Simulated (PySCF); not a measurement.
## Ca: atomic calculation

System: Ca, configuration 1s2 2s2 2p6 3s2 3p6 4s1 5s1, multiplicity 3.
Method: unrestricted PBE0, ANO-RCC-VTZP, spin-free X2C-1e, Gaussian nucleus (PySCF).

### The input
```python
from pyscf import gto, scf, dft, mp, cc
import basis_set_exchange as bse
mol = gto.M(atom="Ca 0 0 0", charge=0, spin=2, symmetry="D2h",
            basis=gto.basis.parse(bse.get_basis("ANO-RCC-VTZP", elements=["Ca"], fmt="nwchem")),
            nucmod="G")
mf = dft.UKS(mol, xc="PBE0").sfx2c1e()
mf.irrep_nelec = {'Ag': (5, 3), 'B1u': (2, 2), 'B2u': (2, 2), 'B3u': (2, 2)}
mf.kernel()
```

The script is an equivalent of what the driver set up; the driver started from orbitals of its own, so the log can be shorter than this script's would be, and it computed the properties (radii, ⟨L²⟩, response) afterwards. It held the occupations shell by shell, which the script's counts by irreducible representation don't always enforce.

Hardware: 1 CPU thread, shared host.

### The program's output (extracts)
```
damping factor = 0
level_shift factor = 0
DIIS = <class 'pyscf.scf.diis.CDIIS'>
diis_start_cycle = 1
diis_space = 10
diis_damp = 0
SCF conv_tol = 1e-09
SCF conv_tol_grad = None
number electrons alpha = 11  beta = 9
XC functionals = PBE0
    C. Adamo and V. Barone.,  J. Chem. Phys. 110, 6158 (1999)
    M. Ernzerhof and G. E. Scuseria.,  J. Chem. Phys. 110, 5029 (1999)
cycle= 1 E= -680.1126614832  delta_E= -0.00273  |g|= 0.0103  |ddm|= 0.0361
cycle= 2 E= -680.112692354807  delta_E= -3.09e-05  |g|= 0.00509  |ddm|= 0.00791
cycle= 3 E= -680.112698981316  delta_E= -6.63e-06  |g|= 0.000191  |ddm|= 0.00213
cycle= 4 E= -680.112698985728  delta_E= -4.41e-09  |g|= 7.56e-06  |ddm|= 5.5e-05
cycle= 5 E= -680.112698985766  delta_E= -3.75e-11  |g|= 1.34e-07  |ddm|= 7.34e-06
converged SCF energy = -680.112698985766  <S^2> = 2.0001316  2S+1 = 3.0000877
```

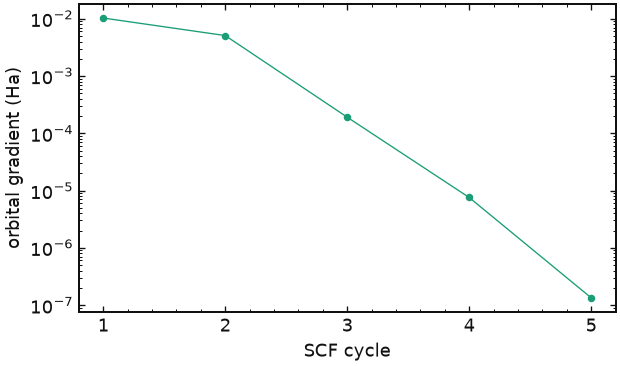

Convergence: orbital gradient against the SCF cycle. The residual falls at every step. It goes from 0.010 to 1.3×10⁻⁷ in 5 steps.

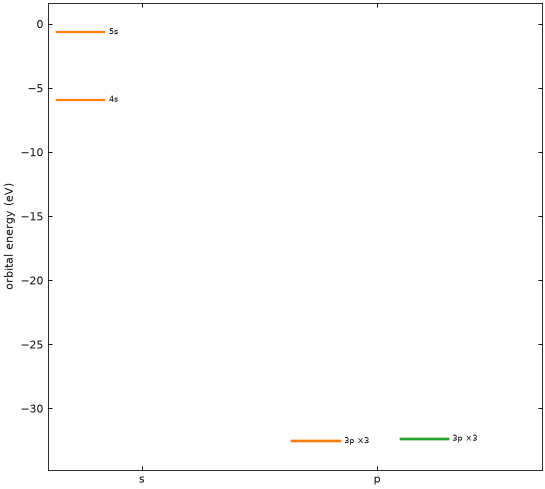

Orbital energies of the mean field, from the top down to −32.5 eV, by angular momentum, α spin at the left of each column and β at the right; ×n counts the orbitals under one label. Empty levels that the record names by l alone aren't drawn. The highest filled orbital is 5s α at −0.642 eV, the lowest empty one s β at −3.17 eV.

### Key numbers

- outcome: converged
- total energy: −680.112699 hartree
- ⟨S²⟩: 2.000
- SCF iterations: 5
- CPU time: 2.5 s (integrals apart)

### Notes

The driver held the occupations shell by shell, and empty p and d levels lie below the filled 5s. The script shown fixes the counts by irreducible representation only, so by itself it can fall to another configuration. This is not the ground configuration of the species. To bear in mind: unstable response matrix: no polarizability.
